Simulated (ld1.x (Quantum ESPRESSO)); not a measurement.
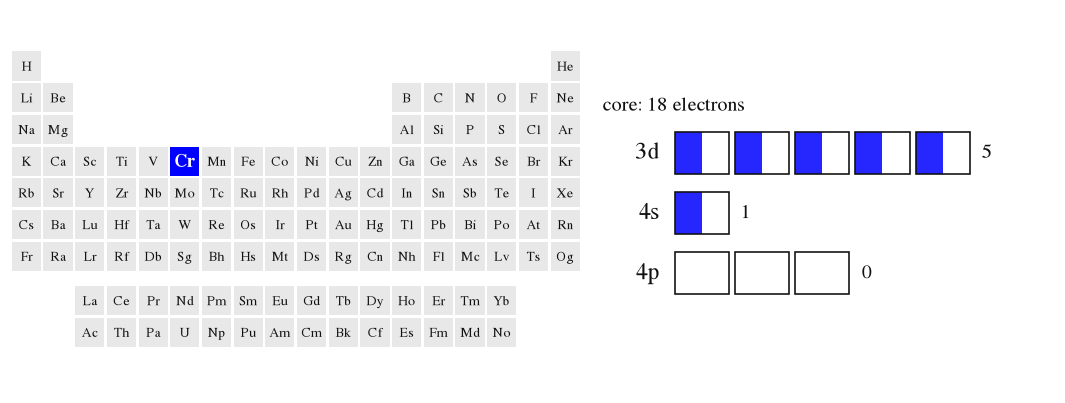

Left, the place of chromium in the periodic table; right, the valence shells of the reference configuration: a box for each of the 2l + 1 orbitals, shaded by the share of the shell that is filled, with the electron count at the right.

# Pseudopotential generation for Cr (part 1 of 2)

System: chromium (Cr, Z = 24), core [Ar], reference valence 3d5 4s1 4p0, valence charge 6.
Method: PAW potential, BP86, scalar-relativistic, made with ld1.x (Quantum ESPRESSO) 7.5.

### Input file
```
 &input
   title='Cr', zed=24., rel=1, dft='BP', iswitch=3,
   config='[Ar] 3d5 4s1 4p0 4f-2',
   nld=4, rlderiv=4.45, eminld=-2.0, emaxld=5.0, deld=0.02
 /
 &inputp
   pseudotype=3, lpaw=.true., tm=.true., lloc=-1, rcloc=2.50,
   nlcc=.true., new_core_ps=.true., rcore=1.70,
   which_augfun='PSQ', rmatch_augfun=1.80,
   file_pseudopw='Cr.UPF', file_wfcaegen='ae.wfc', file_wfcncgen='nc.wfc', file_beta='beta', file_chi='chi', file_wfcusgen='us.wfc'
 /
8
4S  1  0   1.00   0.00  2.55  3.15  0.0
4S  1  0   0.00   0.70  2.55  3.15  0.0
4P  2  1   0.00   0.00  3.00  4.10  0.0
4P  2  1   0.00   0.50  3.00  4.10  0.0
3D  3  2   5.00   0.00  1.85  2.15  0.0
3D  3  2   0.00   0.40  1.85  2.15  0.0
4F  4  3  -2.00   0.35  3.65  4.00  0.0
4F  4  3  -2.00   0.65  3.65  4.00  0.0
 &test
   configts(1)='3d5 4s1 4p0'
 /
```

### Input of the test run
```
 &input
   title='Cr', zed=24., rel=1, dft='BP', iswitch=2,
   config='[Ar] 3d5 4s1 4p0 4f-2'
 /
 &test
   file_pseudo='Cr.UPF', nconf=8,
   configts(1)='3d5 4s1 4p0',
   configts(2)='3d5 4s0 4p0',
   configts(3)='3d4 4s0 4p0',
   configts(4)='3d3 4s0 4p0',
   configts(5)='3d5 4s0.5 4p0',
   configts(6)='3d6 4s0 4p0',
   configts(7)='3d5.5 4s0.5 4p0',
   configts(8)='3d5 4s0 4p1'
 /
```

Hardware: 1 CPU thread, shared host.

Command:
```bash
ld1.x < Cr.in > Cr.out
```

### Log
```
     Program LD1 v.7.5
     --------------------------- All-electron run ----------------------------

     Cr
     scalar relativistic calculation

     atomic number is 24.00
     dft =BP   lsd =0 sic =0 latt =0  beta=0.20 tr2=1.0E-14
     Exchange-correlation= BP
                           (   1   1   1   1   0   0   0)
     mesh =1183 r(mesh) =  99.18097 a.u. xmin = -7.00 dx = 0.01250
     1 Ry =  13.60569312 eV, c = 137.03599908

     n l     nl                  e(Ry)          e(Ha)          e(eV)
     1 0     1S 1( 2.00)      -432.4133      -216.2067     -5883.2830
     2 0     2S 1( 2.00)       -49.0642       -24.5321      -667.5518
     2 1     2P 1( 6.00)       -41.2372       -20.6186      -561.0611
     3 0     3S 1( 2.00)        -5.4463        -2.7231       -74.1001
     3 1     3P 1( 6.00)        -3.3485        -1.6742       -45.5580
     3 2     3D 1( 5.00)        -0.2255        -0.1127        -3.0678
     4 0     4S 1( 1.00)        -0.3077        -0.1538        -4.1858
     4 1     4P 1( 0.00)        -0.0798        -0.0399        -1.0853

     final scf error:  4.6E-15 reached in  33 iterations

     Etot =   -2101.834720 Ry,   -1050.917360 Ha,  -28596.918202 eV

     Ekin =    2123.084264 Ry,    1061.542132 Ha,   28886.032966 eV
     Encl =   -5014.815309 Ry,   -2507.407655 Ha,  -68230.038163 eV
     Eh   =     887.904703 Ry,     443.952352 Ha,   12080.558915 eV
     Exc  =     -98.008378 Ry,     -49.004189 Ha,   -1333.471919 eV

     normalization and overlap integrals

     s(1S/1S) =  1.000000  <r> =   0.0635  <r2> =    0.0054  r(max) =   0.0417
     s(2S/2S) =  1.000000  <r> =   0.2931  <r2> =    0.1015  r(max) =   0.2428
     s(2P/2P) =  1.000000  <r> =   0.2598  <r2> =    0.0831  r(max) =   0.1988
     s(3S/3S) =  1.000000  <r> =   0.9017  <r2> =    0.9398  r(max) =   0.7764
     s(3P/3P) =  1.000000  <r> =   0.9660  <r2> =    1.1038  r(max) =   0.7961
     s(3D/3D) =  1.000000  <r> =   1.5166  <r2> =    3.3196  r(max) =   0.8369
     s(4S/4S) =  1.000000  <r> =   3.4051  <r2> =   13.5011  r(max) =   2.7441
     s(4P/4P) =  1.000000  <r> =   5.0604  <r2> =   30.8404  r(max) =   3.8940

     ------------------------ End of All-electron run ------------------------

     --------------------- Generating PAW atomic setup --------------------

      Generating local potential from pseudized AE potential:
      Matching radius rcloc =   2.5000

      Local pseudo, rcloc= 2.514 Estimated cut-off energy=     3.83 Ry

      Computing core charge for nlcc:

       r > 1.71 : true rho core
      Core charge pseudized with two Bessel functions
      Integrated core pseudo-charge :   6.00
      Wfc-us  4S rcutus= 3.149  Estimated cut-off energy=     4.65 Ry
      Wfc-us  4S rcutus= 3.149  Estimated cut-off energy=     7.63 Ry
      Wfc-us  4P rcutus= 4.145  Estimated cut-off energy=     4.40 Ry
      Wfc-us  4P rcutus= 4.145  Estimated cut-off energy=     6.73 Ry
      Wfc-us  3D rcutus= 2.164  Estimated cut-off energy=    24.74 Ry
      Wfc-us  3D rcutus= 2.164  Estimated cut-off energy=    40.56 Ry
      Wfc-us  4F rcutus= 4.043  Estimated cut-off energy=     8.67 Ry
      Wfc-us  4F rcutus= 4.043  Estimated cut-off energy=     8.94 Ry

     Required augmentation: PSQ   radius:    1.800000

     Q pseudized with Bessel functions
     Expected ecutrho=     158.8779 due to l1=  3   l2=  3

     Estimated PAW energy = -109.944195 Ryd

     The PAW screened D coefficients
     0.59042     0.59405     0.00000     0.00000     0.00000     0.00000
     0.00000     0.00000
     0.59405     0.61506     0.00000     0.00000     0.00000     0.00000
     0.00000     0.00000
     0.00000     0.00000     0.08861     0.10542     0.00000     0.00000
     0.00000     0.00000
     0.00000     0.00000     0.10542     0.12948     0.00000     0.00000
     0.00000     0.00000
     0.00000     0.00000     0.00000     0.00000    -0.97312    -0.63076
     0.00000     0.00000
     0.00000     0.00000     0.00000     0.00000    -0.63076    -0.57381
     0.00000     0.00000
     0.00000     0.00000     0.00000     0.00000     0.00000     0.00000
    -0.00185    -0.00223
     0.00000     0.00000     0.00000     0.00000     0.00000     0.00000
    -0.00223    -0.00218

     The PAW descreened D coefficients (US)
     0.24177     0.21782     0.00000     0.00000     0.00000     0.00000
     0.00000     0.00000
     0.21782     0.20567     0.00000     0.00000     0.00000     0.00000
     0.00000     0.00000
     0.00000     0.00000     0.06393     0.07019     0.00000     0.00000
     0.00000     0.00000
     0.00000     0.00000     0.07019     0.07804     0.00000     0.00000
     0.00000     0.00000
     0.00000     0.00000     0.00000     0.00000     0.76722     0.43406
     0.00000     0.00000
     0.00000     0.00000     0.00000     0.00000     0.43406     0.03249
     0.00000     0.00000
     0.00000     0.00000     0.00000     0.00000     0.00000     0.00000
    -0.00244    -0.00204
     0.00000     0.00000     0.00000     0.00000     0.00000     0.00000
    -0.00204    -0.00090

     ------------------- End of pseudopotential generation -------------------

     --------------------------- All-electron run ----------------------------

     Cr
     scalar relativistic calculation

     atomic number is 24.00
     dft = SLA  PZ   B88  P86   lsd =0 sic =0 latt =0  beta=0.20 tr2=1.0E-14
     Exchange-correlation=  SLA  PZ   B88  P86
                           (   1   1   1   1   0   0   0)
     mesh =1183 r(mesh) =  99.18097 a.u. xmin = -7.00 dx = 0.01250
     1 Ry =  13.60569312 eV, c = 137.03599908

     n l     nl                  e(Ry)          e(Ha)          e(eV)
     1 0     1S 1( 2.00)      -432.4133      -216.2067     -5883.2830
     2 0     2S 1( 2.00)       -49.0642       -24.5321      -667.5518
     2 1     2P 1( 6.00)       -41.2372       -20.6186      -561.0611
     3 0     3S 1( 2.00)        -5.4463        -2.7231       -74.1001
     3 1     3P 1( 6.00)        -3.3485        -1.6742       -45.5580
     3 2     3D 1( 5.00)        -0.2255        -0.1127        -3.0678
     4 0     4S 1( 1.00)        -0.3077        -0.1538        -4.1858
     4 1     4P 1( 0.00)        -0.0798        -0.0399        -1.0853

     final scf error:  4.6E-15 reached in  33 iterations

     Etot =   -2101.834720 Ry,   -1050.917360 Ha,  -28596.918202 eV

     Ekin =    2123.084264 Ry,    1061.542132 Ha,   28886.032966 eV
     Encl =   -5014.815309 Ry,   -2507.407655 Ha,  -68230.038163 eV
     Eh   =     887.904703 Ry,     443.952352 Ha,   12080.558915 eV
     Exc  =     -98.008378 Ry,     -49.004189 Ha,   -1333.471919 eV

     normalization and overlap integrals

     s(1S/1S) =  1.000000  <r> =   0.0635  <r2> =    0.0054  r(max) =   0.0417
     s(2S/2S) =  1.000000  <r> =   0.2931  <r2> =    0.1015  r(max) =   0.2428
     s(2P/2P) =  1.000000  <r> =   0.2598  <r2> =    0.0831  r(max) =   0.1988
     s(3S/3S) =  1.000000  <r> =   0.9017  <r2> =    0.9398  r(max) =   0.7764
     s(3P/3P) =  1.000000  <r> =   0.9660  <r2> =    1.1038  r(max) =   0.7961
     s(3D/3D) =  1.000000  <r> =   1.5166  <r2> =    3.3196  r(max) =   0.8369
     s(4S/4S) =  1.000000  <r> =   3.4051  <r2> =   13.5011  r(max) =   2.7441
     s(4P/4P) =  1.000000  <r> =   5.0604  <r2> =   30.8404  r(max) =   3.8940

     ------------------------ End of All-electron run ------------------------

     Computing logarithmic derivative in   4.44027
     Computing logarithmic derivative in   4.44027
     Computing the partial wave expansion
     R is outside the sphere for l=    0 j= 0.00
     R is outside the sphere for l=    0 j= 0.00
     R is outside the sphere for l=    1 j= 0.00
     R is outside the sphere for l=    1 j= 0.00
     R is outside the sphere for l=    2 j= 0.00
     R is outside the sphere for l=    2 j= 0.00
     R is outside the sphere for l=    3 j= 0.00
     R is outside the sphere for l=    3 j= 0.00

     ---------------------- Testing the pseudopotential ----------------------

     Cr
     scalar relativistic calculation

     atomic number is 24.00   valence charge is  6.00
     dft = SLA  PZ   B88  P86   lsd =0 sic =0 latt =0  beta=0.20 tr2=1.0E-14
     mesh =1183 r(mesh) =  99.18097 xmin = -7.00 dx = 0.01250

     n l     nl             e AE (Ry)        e PS (Ry)    De AE-PS (Ry)
     3 2     3D   1( 5.00)       -0.22548       -0.22549        0.00001
     1 0     4S   1( 1.00)       -0.30765       -0.30766        0.00001
     2 1     4P   1( 0.00)       -0.07977       -0.07978        0.00001

     eps = 1.0E-15  iter =  8

     Etot =   -2101.834720 Ry,   -1050.917360 Ha,  -28596.918202 eV
     Etotps =  -109.944198 Ry,     -54.972099 Ha,   -1495.867016 eV

     Ekin =      48.521545 Ry,      24.260772 Ha,     660.169248 eV
     Encl =     -80.020636 Ry,     -40.010318 Ha,   -1088.736220 eV
     Ehrt =      19.563255 Ry,       9.781628 Ha,     266.171650 eV
     Ecxc =     -98.008362 Ry,     -49.004181 Ha,   -1333.471693 eV
     (Ecc =      -7.752755 Ry,      -3.876377 Ha,    -105.481600 eV)

     ---------------------- End of pseudopotential test ----------------------
```

### Output of the test run (extracts)
```
     ---------------------- Testing the pseudopotential ----------------------

     Cr
     scalar relativistic calculation

     atomic number is 24.00   valence charge is  6.00
     dft =SLA  PZ   B88  P86   lsd =0 sic =0 latt =0  beta=0.20 tr2=1.0E-14
     mesh =1183 r(mesh) =  99.18097 xmin = -7.00 dx = 0.01250

     n l     nl             e AE (Ry)        e PS (Ry)    De AE-PS (Ry)
     3 2     3D   1( 5.00)       -0.22548       -0.22549        0.00001
     1 0     4S   1( 1.00)       -0.30765       -0.30766        0.00001
     2 1     4P   1( 0.00)       -0.07977       -0.07978        0.00001

     eps = 1.1E-15  iter =  8

     Etot =   -2101.834720 Ry,   -1050.917360 Ha,  -28596.918202 eV
     Etotps =  -109.944198 Ry,     -54.972099 Ha,   -1495.867016 eV

     Ekin =      48.521545 Ry,      24.260772 Ha,     660.169248 eV
     Encl =     -80.020636 Ry,     -40.010318 Ha,   -1088.736220 eV
     Ehrt =      19.563255 Ry,       9.781628 Ha,     266.171650 eV
     Ecxc =     -98.008362 Ry,     -49.004181 Ha,   -1333.471693 eV
     (Ecc =      -7.752755 Ry,      -3.876377 Ha,    -105.481600 eV)

     ---------------------- End of pseudopotential test ----------------------

     ---------------------- Testing the pseudopotential ----------------------

     Cr
     scalar relativistic calculation

     atomic number is 24.00   valence charge is  6.00
     dft =SLA  PZ   B88  P86   lsd =0 sic =0 latt =0  beta=0.20 tr2=1.0E-14
     mesh =1183 r(mesh) =  99.18097 xmin = -7.00 dx = 0.01250

     n l     nl             e AE (Ry)        e PS (Ry)    De AE-PS (Ry)
     3 2     3D   1( 5.00)       -0.73512       -0.73300       -0.00212
     1 0     4S   1( 0.00)       -0.73796       -0.73952        0.00156
     2 1     4P   1( 0.00)       -0.43941       -0.44061        0.00120

     eps = 7.7E-15  iter = 11

     Etot =   -2101.314581 Ry,   -1050.657291 Ha,  -28589.841350 eV
     Etotps =  -109.423360 Ry,     -54.711680 Ha,   -1488.780650 eV
     dEtot_ae =       0.520139 Ry
     dEtot_ps =       0.520838 Ry,   Delta E=      -0.000699 Ry

     Ekin =      48.555846 Ry,      24.277923 Ha,     660.635936 eV
     Encl =     -76.912444 Ry,     -38.456222 Ha,   -1046.447111 eV
     Ehrt =      16.714940 Ry,       8.357470 Ha,     227.418344 eV
     Ecxc =     -97.781701 Ry,     -48.890851 Ha,   -1330.387819 eV
     (Ecc =      -7.752755 Ry,      -3.876377 Ha,    -105.481600 eV)

     ---------------------- End of pseudopotential test ----------------------

     ---------------------- Testing the pseudopotential ----------------------

     Cr
     scalar relativistic calculation

     atomic number is 24.00   valence charge is  6.00
     dft =SLA  PZ   B88  P86   lsd =0 sic =0 latt =0  beta=0.20 tr2=1.0E-14
     mesh =1183 r(mesh) =  99.18097 xmin = -7.00 dx = 0.01250

     n l     nl             e AE (Ry)        e PS (Ry)    De AE-PS (Ry)
     3 2     3D   1( 4.00)       -1.68477       -1.70848        0.02371  !
     1 0     4S   1( 0.00)       -1.35695       -1.36004        0.00309
     2 1     4P   1( 0.00)       -0.96881       -0.97289        0.00408

     eps = 2.4E-16  iter = 11

     Etot =   -2100.127747 Ry,   -1050.063873 Ha,  -28573.693644 eV
     Etotps =  -108.230071 Ry,     -54.115035 Ha,   -1472.545132 eV
     dEtot_ae =       1.706974 Ry
     dEtot_ps =       1.714127 Ry,   Delta E=      -0.007153 Ry

     Ekin =      45.420111 Ry,      22.710056 Ha,     617.972094 eV
     Encl =     -68.992615 Ry,     -34.496308 Ha,    -938.692349 eV
     Ehrt =      12.215336 Ry,       6.107668 Ha,     166.198116 eV
     Ecxc =     -96.872903 Ry,     -48.436452 Ha,   -1318.022993 eV
     (Ecc =      -7.752755 Ry,      -3.876377 Ha,    -105.481600 eV)

     ---------------------- End of pseudopotential test ----------------------

     ---------------------- Testing the pseudopotential ----------------------

     Cr
     scalar relativistic calculation

     atomic number is 24.00   valence charge is  6.00
     dft =SLA  PZ   B88  P86   lsd =0 sic =0 latt =0  beta=0.20 tr2=1.0E-14
     mesh =1183 r(mesh) =  99.18097 xmin = -7.00 dx = 0.01250

     n l     nl             e AE (Ry)        e PS (Ry)    De AE-PS (Ry)
     3 2     3D   1( 3.00)       -2.87827       -2.99355        0.11528  !
     1 0     4S   1( 0.00)       -2.09794       -2.13821        0.04027  !
     2 1     4P   1( 0.00)       -1.62862       -1.68504        0.05642  !

     eps = 1.1E-15  iter = 11

     Etot =   -2097.864059 Ry,   -1048.932030 Ha,  -28542.894603 eV
     Etotps =  -105.902969 Ry,     -52.951484 Ha,   -1440.883295 eV
     dEtot_ae =       3.970661 Ry
     dEtot_ps =       4.041229 Ry,   Delta E=      -0.070568 Ry

     Ekin =      38.791306 Ry,      19.395653 Ha,     527.782608 eV
     Encl =     -56.801842 Ry,     -28.400921 Ha,    -772.828437 eV
     Ehrt =       7.606687 Ry,       3.803344 Ha,     103.494250 eV
     Ecxc =     -95.499120 Ry,     -47.749560 Ha,   -1299.331716 eV
     (Ecc =      -7.752755 Ry,      -3.876377 Ha,    -105.481600 eV)

     ---------------------- End of pseudopotential test ----------------------
```

(Continued in part 2.) Outcome of the run: generated, but the overlap operator is not positive, so unusable.

The calculation behind this took 5.9 s of wall time on one thread (processor not recorded).
